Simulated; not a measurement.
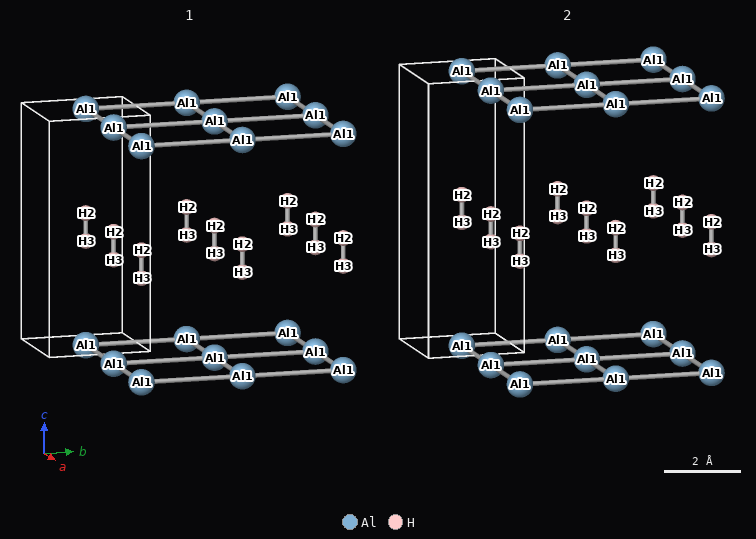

Two geometries of crystalline AlH$_{2}$ (a generated structure, set up in Pmmm), drawn at one scale. One is the start of a relaxation, the other its converged end. Style: ball-and-stick. Shown: the cell of the calculation, repeated 3 × 3 × 1 with one cell outlined, slightly off an axis.

All numbers below come from DFT PBE, scalar-relativistic, plane waves, PAW. Set-up: plane-wave cutoff 420 eV; k-point mesh 18 × 16 × 8; occupations gaussian; smearing width 0.1 eV; no spin polarisation; cell and atoms relaxed; force threshold 0.01 eV/Å; at most 80 steps.

**Which one is relaxed?**

Structure 2 is the relaxed one. Over 12 accepted moves (15 points after the start) the energy falls by 10.3 meV per atom. Largest force component: 0.025 eV/Å at the start, 0.0037 eV/Å at the end. Pressure: 0.08 GPa at the start and 0.01 GPa at the end. The SCF was repeated 3 times at an unchanged geometry on a basis and grid sized afresh for the cell, which shifted the energy by 1.6 meV per atom at most. The largest moves relative to the cell, 0.066 Å, are those of H2 and H3. H3 goes along +c. Al stays in place. Cell: a 2.573 → 2.684 Å (+4.3 %), b 2.806 → 2.664 Å (−5.1 %), c 6.421 → 7.462 Å (+16.2 %). Volume +15.1 %. Among the contacts that change: Al1–Al1 2.806 → 2.664 Å, Al1–Al1 (another image) 2.573 → 2.684 Å, H2–H3 0.759 → 0.751 Å. The space group, which depends on the tolerance, stays Pmmm (No. 47). The run took 2.1 min on 1 thread of Arm Neoverse V2, on a shared host, peak memory 0.48 GiB.
